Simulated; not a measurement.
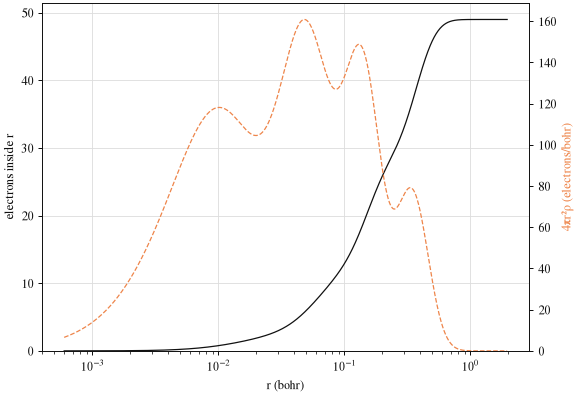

Po³⁵⁺ (Z = 84, 49 electrons) in the configuration [Kr] 4d10 4f3 (high spin). Level of theory: scalar-relativistic Kohn-Sham, PBEsol, spin-polarised, spherical densities, finite nucleus. Computed with the in-house radial solver.

```
Z 84
configuration [Kr] 4d10 4f3 5s0 5p0 5d0
relativity scalar-relativistic
functional pbe_sol,pbe_sol
spin polarised
nucleus finite rms 5.5628 fm
c 137.035999084
```

The plot shows the number of electrons inside radius r (solid) and the radial density 4πr²ρ (dashed).

**Read the plot.**

The count levels off at 49 electrons. Half of them lie within 0.186 bohr, 90 % within 0.457 bohr and 99 % within 0.653 bohr. The radial density has minima at 0.0199, 0.0859 and 0.249 bohr, where the count stands at 1.9, 11.1 and 29.5; these part the shells that the density resolves.

Run time: the run behind this took 0.28 s of wall time on one thread (processor not recorded).
